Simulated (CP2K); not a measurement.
# C4H9P (SMILES C1CCPC1) at PM6

What is the vertical singlet–triplet gap of C4H9P at PM6? 

Program for the calculation: CP2K 2026.2.

4 further runs of the same task are left out: 4 set aside as unsound or not needed.

### 1 The system as given

C4H9P: 14 atoms, total charge 0, spin state singlet. As SMILES, `C1CCPC1`. The shape is that of a GFN2-xTB optimisation. This is one conformer, not always the lowest.

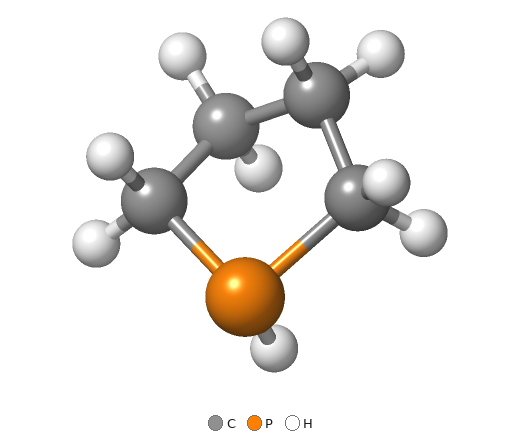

The structure, seen from a chosen angle (carbon grey, phosphorus orange, hydrogen white).

### 2 A single-point energy at PM6

mol.inp

```
&GLOBAL
   PROJECT_NAME mol
   RUN_TYPE ENERGY
   PRINT_LEVEL MEDIUM
&END GLOBAL
&FORCE_EVAL
   METHOD Quickstep
   &DFT
      CHARGE 0
      MULTIPLICITY 1
      &QS
         METHOD PM6
         EPS_DEFAULT 1.0E-10
         &SE
            &COULOMB
               CUTOFF [angstrom] 50
               RC_RANGE [angstrom] 0
            &END COULOMB
            &EXCHANGE
               CUTOFF [angstrom] 50
               RC_RANGE [angstrom] 0
            &END EXCHANGE
         &END SE
      &END QS
      &POISSON
         PERIODIC NONE
         POISSON_SOLVER ANALYTIC
      &END POISSON
      &SCF
         SCF_GUESS ATOMIC
         EPS_SCF 1.0E-07
         MAX_SCF 150
         ADDED_MOS 8
         &DIAGONALIZATION
            ALGORITHM STANDARD
         &END DIAGONALIZATION
         &MIXING
            METHOD DIRECT_P_MIXING
            ALPHA 0.4
         &END MIXING
      &END SCF
      &PRINT
         &MOMENTS
            PERIODIC F
            REFERENCE COM
            MAX_MOMENT 1
         &END MOMENTS
         &MO ON
            ENERGIES T
            OCCUPATION_NUMBERS T
            NDIGITS 6
            &EACH
               QS_SCF 0
            &END EACH
            ADD_LAST NUMERIC
         &END MO
         &HIRSHFELD OFF
         &END HIRSHFELD
      &END PRINT
   &END DFT
   &SUBSYS
      &CELL
         ABC [angstrom] 13.6 13.9 14.1
         PERIODIC NONE
      &END CELL
      &COORD
         C      6.009700     8.013805     7.138045
         C      6.517480     6.983125     8.140335
         C      7.805600     6.428285     7.545055
         P      7.437860     6.085185     5.751615
         C      6.074110     7.376325     5.746425
         H      6.661050     8.889375     7.169005
         H      4.995610     8.338295     7.373065
         H      5.782820     6.181565     8.246745
         H      6.687050     7.426785     9.122415
         H      8.604390     7.173215     7.596215
         H      8.157360     5.522975     8.040645
         H      6.580910     5.010625     6.040545
         H      6.280690     8.123465     4.977585
         H      5.135210     6.886525     5.482255
      &END COORD
   &END SUBSYS
&END FORCE_EVAL
```

Launch:

```console
$ OMP_NUM_THREADS=1 cp2k.psmp -i mol.inp -o mol.out
```

The program printed:

```text
CP2K| version string:                                       CP2K version 2026.2
 CP2K| Input file name                                                   mol.inp

 GLOBAL| Basis set file name                                           BASIS_SET
 GLOBAL| Potential file name                                           POTENTIAL
 GLOBAL| Coordinate file name                                      __STD_INPUT__
 GLOBAL| Method name                                                        CP2K
 GLOBAL| Project name                                                        mol
 GLOBAL| Run type                                                         ENERGY
 GLOBAL| FFT library                                                       FFTW3
 GLOBAL| Diagonalization library                                       ScaLAPACK
 GLOBAL| Global print level                                               MEDIUM
 GLOBAL| Total number of message passing processes                             1
 GLOBAL| Number of threads for this process                                    1
 GLOBAL| CPU model name                                                  UNKNOWN

 CELL| Volume [angstrom^3]:                                          2665.464000
 CELL| Vector a [angstrom]:      13.600     0.000     0.000   |a| =    13.600000
 CELL| Vector b [angstrom]:       0.000    13.900     0.000   |b| =    13.900000
 CELL| Vector c [angstrom]:       0.000     0.000    14.100   |c| =    14.100000
 CELL| Angle (b,c), alpha [degree]:                                    90.000000
 CELL| Angle (a,c), beta  [degree]:                                    90.000000
 CELL| Angle (a,b), gamma [degree]:                                    90.000000
 CELL| Numerically orthorhombic:                                             YES
 CELL| Periodicity                                                          NONE

 GENERATE|  Preliminary Number of Bonds generated:                             0
 GENERATE|  Achieved consistency in connectivity generation.

                                   2008 - 2015

 SEMIEMPIRICAL|                             Coulomb Integral cutoff/taper values
 SEMIEMPIRICAL| Cutoff [a.u.]                                             94.486
 SEMIEMPIRICAL| Taper  [a.u.]                                             94.486
 SEMIEMPIRICAL| Range  [a.u.]                                              0.000

 SEMIEMPIRICAL|                            Exchange Integral cutoff/taper values
 SEMIEMPIRICAL| Cutoff [a.u.]                                             94.486
 SEMIEMPIRICAL| Taper  [a.u.]                                             94.486
 SEMIEMPIRICAL| Range  [a.u.]                                              0.000

 ATOMIC KIND INFORMATION

  1. Atomic kind: C                                     Number of atoms:       4

     Orbital Basis Set                                             Carbon_STO-6G

       Number of orbital shell sets:                                           2
       Number of orbital shells:                                               2
       Number of primitive Cartesian functions:                               12
       Number of Cartesian basis functions:                                    4
       Number of spherical basis functions:                                    4
       Norm type:                                                              2

     AE Potential information for                                         Carbon
       Gaussian exponent of the core charge distribution:               3.373250
       Electronic configuration (s p d ...):                       2   2   0   0

  2. Atomic kind: P                                     Number of atoms:       1

     Orbital Basis Set                                         Phosphorus_STO-6G

       Number of orbital shell sets:                                           3
       Number of orbital shells:                                               3
       Number of primitive Cartesian functions:                               18
       Number of Cartesian basis functions:                                   10
       Number of spherical basis functions:                                    9
       Norm type:                                                              2

     AE Potential information for                                     Phosphorus
       Gaussian exponent of the core charge distribution:               1.779993
       Electronic configuration (s p d ...):                       2   3   0   0

  3. Atomic kind: H                                     Number of atoms:       9

     Orbital Basis Set                                           Hydrogen_STO-6G

       Number of orbital shell sets:                                           1
       Number of orbital shells:                                               1
       Number of primitive Cartesian functions:                                6
       Number of Cartesian basis functions:                                    1
       Number of spherical basis functions:                                    1
       Norm type:                                                              2

     AE Potential information for                                       Hydrogen
       Gaussian exponent of the core charge distribution:              12.500000
       Electronic configuration (s p d ...):                       1   0   0   0

 MOLECULE KIND INFORMATION

 All atoms are their own molecule, skipping detailed information

 TOTAL NUMBERS AND MAXIMUM NUMBERS

  Total number of            - Atomic kinds:                                   3
                             - Atoms:                                         14
                             - Shell sets:                                    20
                             - Shells:                                        20
                             - Primitive Cartesian functions:                120
                             - Cartesian basis functions:                     35
                             - Spherical basis functions:                     34

  Maximum angular momentum of the orbital basis functions:                     2

 MODULE QUICKSTEP: ATOMIC COORDINATES IN ANGSTROM

   Atom Kind Element         X             Y             Z       Z(eff)     Mass
      1    1 C     6      6.009700      8.013805      7.138045   4.0000  12.0107
      2    1 C     6      6.517480      6.983125      8.140335   4.0000  12.0107
      3    1 C     6      7.805600      6.428285      7.545055   4.0000  12.0107
      4    2 P    15      7.437860      6.085185      5.751615   5.0000  30.9738
      5    1 C     6      6.074110      7.376325      5.746425   4.0000  12.0107
      6    3 H     1      6.661050      8.889375      7.169005   1.0000   1.0079
      7    3 H     1      4.995610      8.338295      7.373065   1.0000   1.0079
      8    3 H     1      5.782820      6.181565      8.246745   1.0000   1.0079
      9    3 H     1      6.687050      7.426785      9.122415   1.0000   1.0079
     10    3 H     1      8.604390      7.173215      7.596215   1.0000   1.0079
     11    3 H     1      8.157360      5.522975      8.040645   1.0000   1.0079
     12    3 H     1      6.580910      5.010625      6.040545   1.0000   1.0079
     13    3 H     1      6.280690      8.123465      4.977585   1.0000   1.0079
     14    3 H     1      5.135210      6.886525      5.482255   1.0000   1.0079

 SCF PARAMETERS         Density guess:                                    ATOMIC
                        --------------------------------------------------------
                        max_scf:                                             150
                        max_scf_history:                                       0
                        max_diis:                                              4
                        --------------------------------------------------------
                        eps_scf:                                        1.00E-07
                        eps_scf_history:                                0.00E+00
                        eps_diis:                                       1.00E-01
                        eps_eigval:                                     1.00E-05
                        --------------------------------------------------------
                        level_shift [a.u.]:                             0.000000
                        added MOs                                         8    0
                        --------------------------------------------------------
                        Mixing method:                           DIRECT_P_MIXING
                        --------------------------------------------------------
                        No outer SCF

 PW_GRID| Information for grid number                                          1
 PW_GRID| Cutoff [a.u.]                                                      1.0
 PW_GRID| spherical cutoff:                                                   NO
 PW_GRID|   Bounds   1             -6       5                Points:          12
 PW_GRID|   Bounds   2             -6       5                Points:          12
 PW_GRID|   Bounds   3             -6       5                Points:          12
 PW_GRID| Volume element (a.u.^3)   10.41         Volume (a.u.^3)     17987.4429
 PW_GRID| Grid span                                                    FULLSPACE

 POISSON| Solver                                                        ANALYTIC
 POISSON| Periodicity                                                       NONE

 Extrapolation method: initial_guess

 Number of electrons:                                                         30
 Number of occupied orbitals:                                                 15
 Number of molecular orbitals:                                                23

 Number of orbital functions:                                                 34
 Number of independent orbital functions:                                     34

 SCF WAVEFUNCTION OPTIMIZATION

  Step     Update method      Time    Convergence         Total energy    Change
  ------------------------------------------------------------------------------
     1 P_Mix/Diag. 0.40E+00    0.0     0.77345891       -18.8462279071 -1.88E+01
     2 P_Mix/Diag. 0.40E+00    0.0     0.47179714       -21.7574793051 -2.91E+00
     3 P_Mix/Diag. 0.40E+00    0.0     0.28634091       -23.9187611402 -2.16E+00
     4 P_Mix/Diag. 0.40E+00    0.0     0.17362627       -25.3673238787 -1.45E+00
     5 P_Mix/Diag. 0.40E+00    0.0     0.10532464       -26.2920971615 -9.25E-01
     6 P_Mix/Diag. 0.40E+00    0.0     0.06396848       -26.8674450206 -5.75E-01
     7 DIIS/Diag.  0.34E-02    0.0     0.06414309       -27.2202572334 -3.53E-01
     8 DIIS/Diag.  0.43E-03    0.0     0.00159130       -27.7612779571 -5.41E-01
     9 DIIS/Diag.  0.74E-03    0.0     0.00222469       -27.7612745058  3.45E-06
    10 DIIS/Diag.  0.17E-02    0.0     0.00263371       -27.7612633041  1.12E-05
    11 DIIS/Diag.  0.31E-03    0.0     0.00080334       -27.7612821645 -1.89E-05
    12 DIIS/Diag.  0.86E-04    0.0     0.00022219       -27.7612830562 -8.92E-07
    13 DIIS/Diag.  0.37E-04    0.0     0.00014318       -27.7612832085 -1.52E-07
    14 DIIS/Diag.  0.40E-05    0.0     0.00001297       -27.7612832364 -2.79E-08
    15 DIIS/Diag.  0.14E-05    0.0     0.00000621       -27.7612832368 -4.17E-10
    16 DIIS/Diag.  0.21E-06    0.0     0.00000068       -27.7612832369 -6.36E-11
    17 DIIS/Diag.  0.46E-07    0.0     0.00000006       -27.7612832369 -1.08E-12

  *** SCF run converged in    17 steps ***

  Core-core repulsion energy [eV]:                           2405.08571030010353
  Core Hamiltonian energy [eV]:                             -1203.13562739475287
  Two-electron integral energy [eV]:                        -3914.74603482922566
  Electronic energy [eV]:                                   -3160.50864480936616

  Total energy [eV]:                                         -755.42293450926218

  Atomic reference energy [eV]:                               754.95007226373787
  Heat of formation [kcal/mol]:                               -10.90446329476984

 MO| EIGENVALUES AND OCCUPATION NUMBERS
 MO|
 MO|  Index      Eigenvalue [a.u.]        Eigenvalue [eV]             Occupation
 MO|      1              -1.086658             -29.569459               2.000000
 MO|      2              -0.941222             -25.611958               2.000000
 MO|      3              -0.858360             -23.357163               2.000000
 MO|      4              -0.740362             -20.146276               2.000000
 MO|      5              -0.682837             -18.580945               2.000000
 MO|      6              -0.609445             -16.583844               2.000000
 MO|      7              -0.576097             -15.676408               2.000000
 MO|      8              -0.537306             -14.620832               2.000000
 MO|      9              -0.505774             -13.762811               2.000000
 MO|     10              -0.452137             -12.303287               2.000000
 MO|     11              -0.448759             -12.211363               2.000000
 MO|     12              -0.426252             -11.598895               2.000000
 MO|     13              -0.423892             -11.534688               2.000000
 MO|     14              -0.419773             -11.422601               2.000000
 MO|     15              -0.338710              -9.216756               2.000000
 MO|     16               0.105101               2.859945               0.000000
 MO|     17               0.128178               3.487906               0.000000
 MO|     18               0.150791               4.103232               0.000000
 MO|     19               0.159668               4.344779               0.000000
 MO|     20               0.175504               4.775709               0.000000
 MO|     21               0.192142               5.228461               0.000000
 MO|     22               0.208200               5.665405               0.000000
 MO|     23               0.212305               5.777108               0.000000
 MO| Sum:                                                              30.000000
 MO| E(Fermi):           -0.338710 a.u.         -9.216756 eV
 MO| Band gap:            0.443811 a.u.         12.076701 eV

 POPULATION ANALYSIS

  # Atom   Element   Kind        Atomic population                    Net charge
       1      C         1                 4.215867                     -0.215867
       2      C         1                 4.223251                     -0.223251
       3      C         1                 4.472822                     -0.472822
       5      C         1                 4.474534                     -0.474534
       4      P         2                 4.744000                      0.256000
       6      H         3                 0.869313                      0.130687
       7      H         3                 0.875219                      0.124781
       8      H         3                 0.872223                      0.127777
       9      H         3                 0.872912                      0.127088
      10      H         3                 0.836046                      0.163954
      11      H         3                 0.844169                      0.155831
      12      H         3                 1.011972                     -0.011972
      13      H         3                 0.840526                      0.159474
      14      H         3                 0.847145                      0.152855
 # Total charge                          30.000000                      0.000000

 SE_DIPOLE| Dipole type                                             non-periodic
 SE_DIPOLE| Moment [a.u.]           0.42758248      -0.02540608      -0.41927017
 SE_DIPOLE| Moment [Debye]          1.08680615      -0.06457581      -1.06567837
 SE_DIPOLE| Derivative [a.u.]       0.00000000       0.00000000       0.00000000

 ENERGY| Total FORCE_EVAL ( QS ) energy [hartree]            -27.761283236877752

 MEMORY| Estimated peak process memory [MiB]                                 138

 -------------------------------------------------------------------------------
 ----                             MULTIGRID INFO                            ----
 -------------------------------------------------------------------------------
 total grid count     :          1332              cutoff [a.u.]            1.00

 -------------------------------------------------------------------------------
 -                                                                             -
 -                                T I M I N G                                  -
 -                                                                             -
 -------------------------------------------------------------------------------
 SUBROUTINE                       CALLS  ASD         SELF TIME        TOTAL TIME
                                MAXIMUM       AVERAGE  MAXIMUM  AVERAGE  MAXIMUM
 CP2K                                 1  1.0    0.004    0.004    0.062    0.062
 qs_energies                          1  2.0    0.000    0.000    0.050    0.050
 scf_env_do_scf                       1  3.0    0.000    0.000    0.047    0.047
 scf_env_do_scf_inner_loop           17  4.0    0.001    0.001    0.047    0.047
 qs_scf_new_mos                      17  5.0    0.000    0.000    0.031    0.031
 calculate_dm_sparse                 17  6.0    0.000    0.000    0.017    0.017
 cp_dbcsr_plus_fm_fm_t               17  7.0    0.000    0.000    0.017    0.017
 dbcsr_multiply_generic              17  8.0    0.001    0.001    0.012    0.012
 qs_ks_update_qs_env                 17  5.0    0.000    0.000    0.012    0.012
 rebuild_ks_matrix                   17  6.0    0.000    0.000    0.011    0.011
 build_se_fock_matrix                17  7.0    0.000    0.000    0.011    0.011
 build_fock_matrix_coulomb           17  8.0    0.003    0.003    0.007    0.007
 make_m2s                            34  9.0    0.000    0.000    0.006    0.006
 qs_init_subsys                       1  2.0    0.001    0.001    0.005    0.005
 eigensolver_simple                  17  6.0    0.001    0.001    0.005    0.005
 -------------------------------------------------------------------------------

 -------------------------------------------------------------------------------
```

It took 0.49 s on 1 thread of Arm Neoverse N1, shared host; peak memory 0.14 GiB.

[end of part 1 of 2]
